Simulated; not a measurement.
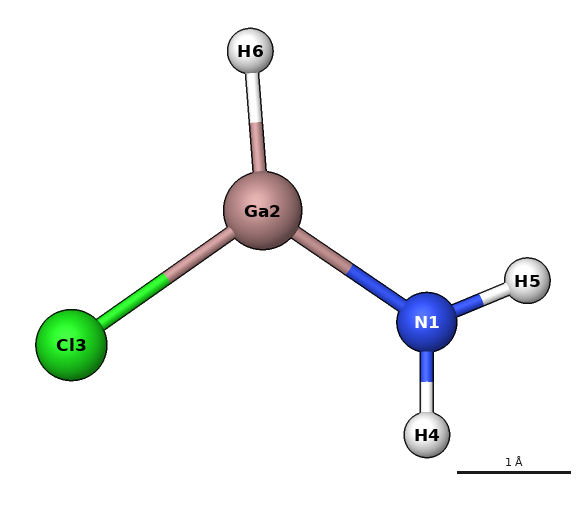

Figure made from data computed with an electronic-structure code.

Atoms carry their numbers in the input. Geometry: relaxed with PBE0-D4/def2-TZVP with one coordinate held away from its value at the minimum.

Which atoms are bonded, and how long are the bonds?

```tsv
bond	length (Å)
N1–Ga2	1.801
N1–H4	1.006
N1–H5	1.005
Ga2–Cl3	2.152
Ga2–H6	1.428
```

The run behind this (6 atoms in its input) took 16 s of wall time on 2 threads (processor not recorded). The program was a development build.
